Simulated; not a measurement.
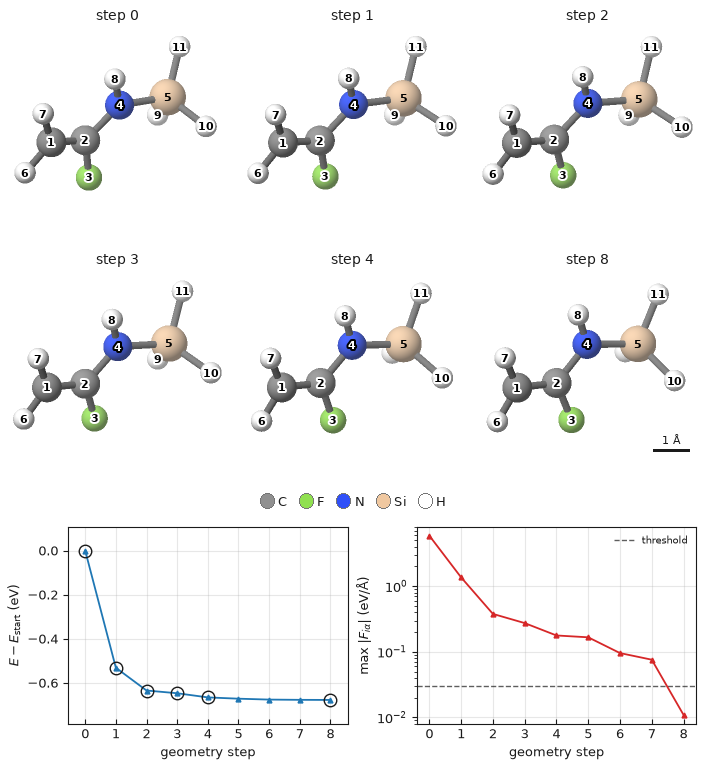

Frames of a relaxation of C2H6FNSi (coarse preliminary run), marked on the history of the run. The picture is a ball-and-stick view, seen from a free direction.

The start comes from a force field.

These are results of RKS PBE-D4/def2-SVP, not measurements.

Input file:
```yaml
crystal:
  periodic: [false, false, false]
  atoms:
    - {symbol: C, position_ang: [-0.796400, 1.914100, 0.175500]}
    - {symbol: C, position_ang: [-0.287700, 0.787000, 0.480800]}
    - {symbol: F, position_ang: [0.080400, 0.639700, 1.751600]}
    - {symbol: N, position_ang: [-0.013200, -0.236900, -0.390600]}
    - {symbol: Si, position_ang: [0.711200, -1.719500, -0.232300]}
    - {symbol: H, position_ang: [-0.960500, 2.740400, 0.921300]}
    - {symbol: H, position_ang: [-1.170900, 2.176800, -0.832600]}
    - {symbol: H, position_ang: [-0.277400, -0.005200, -1.353200]}
    - {symbol: H, position_ang: [0.327400, -2.332500, 1.106700]}
    - {symbol: H, position_ang: [2.169100, -1.464900, -0.269700]}
    - {symbol: H, position_ang: [0.283400, -2.556100, -1.336800]}
basis:
  gaussian: {orbitals: def2-SVP}
hamiltonian: {xc: pbe, dispersion: d4}
relax: {f_tol: 0.03, max_steps: 200}
```

Run as
```bash
dft run in.yaml --threads 4 --pin off --events-out ev --progress --plain --max-ram 10444MiB
```

Q: What happens along the run?

A: Over 8 geometry steps the energy falls by 0.677 eV. Largest force component: 5.9 eV/Å at the start, 0.011 eV/Å at the end. The atom that moves furthest after the best rigid fit is F3 (0.40 Å). Largest moves by element: F 0.40 Å, H 0.39 Å, N 0.16 Å, C 0.14 Å, Si 0.09 Å. Among the contacts that change: N4–Si5 1.658 → 1.770 Å, C1–C2 1.274 → 1.348 Å, Si5–H11 1.450 → 1.501 Å, C1–H6 1.125 → 1.096 Å. Bond angles that change, for instance: C2–N4–Si5 134.0° → 124.8°, F3–C2–N4 117.9° → 109.7°, H6–C1–H7 112.3° → 119.7°. Among other motions, groups turn about N4–Si5 by about 25°. The run took roughly 50 core-seconds on a shared host. From step 0 to 1: H10 moves most (0.17 Å), energy −0.531 eV. From step 1 to 2: F3 moves most (0.09 Å), energy −0.103 eV. From step 2 to 3: H10 moves most (0.05 Å), energy −0.012 eV. From step 3 to 4: H10 moves most (0.19 Å), energy −0.019 eV. From step 4 to 8: H10 moves most (0.11 Å), energy −0.012 eV.
